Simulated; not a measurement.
**Single-point calculation of CH4Si**

The run: single-point calculation of CH4Si. Method and program: PBE/def2-TZVP, RKS.

The geometry was optimised with B3LYP/def2-SVP.

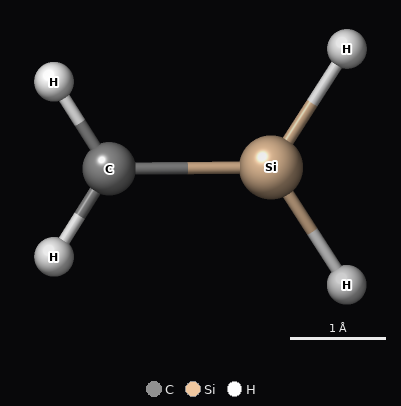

Figure 1. The structure as given in the input (ball-and-stick view, seen on its broad side).

Input:
```yaml
crystal:
  periodic: [false, false, false]
  atoms:
    - symbol: C
      position_ang: [-0.883463, 0.327260, -0.592224]
    - symbol: Si
      position_ang: [0.563516, 0.240162, 0.315752]
    - symbol: H
      position_ang: [-0.991995, -0.163058, -1.563971]
    - symbol: H
      position_ang: [-1.760253, 0.877347, -0.238184]
    - symbol: H
      position_ang: [0.721148, 0.900812, 1.633429]
    - symbol: H
      position_ang: [1.759646, -0.500924, -0.150903]
basis:
  gaussian: {orbitals: def2-TZVP}
hamiltonian: {xc: pbe}
```

Run on 1 thread of Arm Neoverse V1, 24 GiB of memory available, shared host.

Run as:
```bash
dft run in.yaml --threads 1 --pin off --max-ram 3480MiB --events-out events.jsonl --progress --plain --runs-dir runs
```

Output:
```
Functional definition: PBE
  name "PBE"
  parameter kappa = 0.804
  parameter beta = 0.06672455060314922
  exchange = pbe_x(kappa = kappa, mu = beta*pi^2/3)
  correlation = pbe_c(beta = beta)
608 factors; their error is unknown
mean field evaluation 1: about -8960.0392 eV, gradient 7.1e1 eV
mean field evaluation 2: about -8918.6578 eV, gradient 1.1e2 eV
mean field evaluation 4: about -8972.5784 eV, gradient 1.0e1 eV
mean field evaluation 8: about -8973.0053 eV, gradient 2.4e-1 eV
mean field -8973.00544261 eV, -329.7518678942 hartree, gradient 7.8e-5 eV, S^2 0.000000; 0 other end points of the search recorded, 0 dependent functions left out
reference -8973.00547742 eV, -329.7518691736 hartree; 12, 12 occupied and 80, 80 virtual orbitals, 608 factors
Total energy: -8973.00547742 eV, -329.7518691736 hartree
```

Key numbers:

| quantity | value |
| --- | --- |
| outcome | converged |
| total energy | −329.751869 hartree |
| basis functions | 92 |
| SCF solution under orbital rotations | stable |
| wall time | 1 s |
| peak memory | 0.091 GiB |
